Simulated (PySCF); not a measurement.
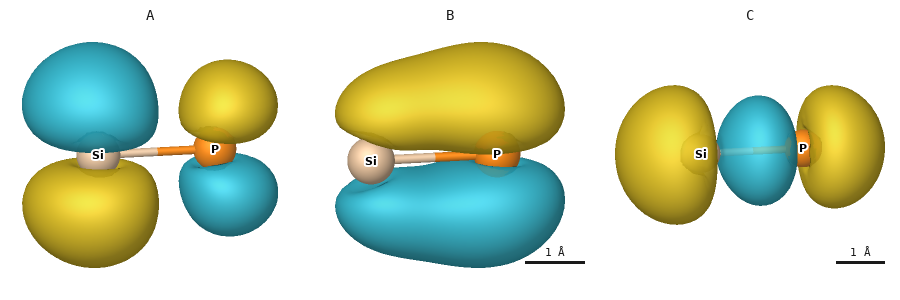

Figure. SiP (charge +1, triplet). Three frontier α-spin orbitals, each drawn at the value that holds 80 % of its norm (yellow and cyan are the two phases), in no order; of a degenerate pair one member is drawn.

Computed with PySCF 2.14.0, PBE0/def2-TZVPPD, non-relativistic Hamiltonian with scalar-relativistic core potentials where named, at a bond length of 2.221 Å.

Name the orbitals and rank them from lowest to highest energy.

Answer. Orbital B: π, occupied in this spin, −14.40 eV; mainly on P (75 %).
Orbital C: σ, occupied in this spin, −13.76 eV; shared between the atoms (Si 55 %, P 45 %).
Orbital A: π, empty in this spin, −9.16 eV; mainly on Si (75 %).
